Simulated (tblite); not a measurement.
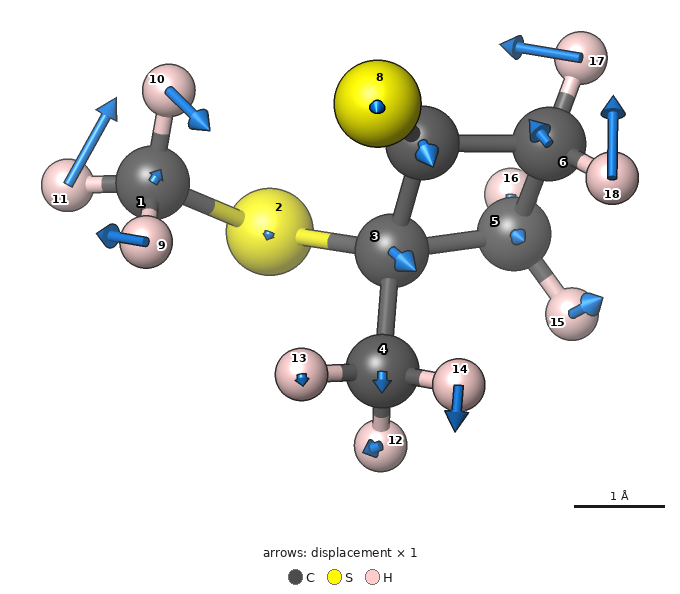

This is a relaxation of C$_{6}$H$_{10}$S$_{2}$ (charge −1, multiplicity 2). The starting structure is drawn; blue arrows show the displacements, at their true length. The two geometries are superimposed by the best rigid fit.

Style: ball-and-stick. Shown face on.

Theory: GFN2-xTB geometry optimisation, gas phase (tblite). 

Which element moves most?

Hydrogen: up to 1.13 Å, against 0.47 Å for carbon.

What happened in the run?

The largest move after the best rigid fit is that of an H atom, 1.13 Å. By element the largest moves are H 1.13 Å, C 0.47 Å, S 0.18 Å. Near-neighbour distances that change, for instance: C–S 1.848 → 2.282 Å, C–S 2.770 → 2.959 Å, C–C 1.474 → 1.405 Å, C–C 1.539 → 1.495 Å. Among the angles between lasting bonds that change: C–C–C 113.1° → 126.4°, C–C–C 118.1° → 127.7°, C–C–S 123.7° → 131.1°. The energy falls by 11.1 kcal/mol in 116 geometry steps.

Time and hardware: the GFN2-xTB geometry optimisation behind this (18 atoms in its input) took 0.96 s of wall time on one thread of Arm Neoverse V1, with a peak memory of 0.18 GiB. The host was shared, so the time is rough.
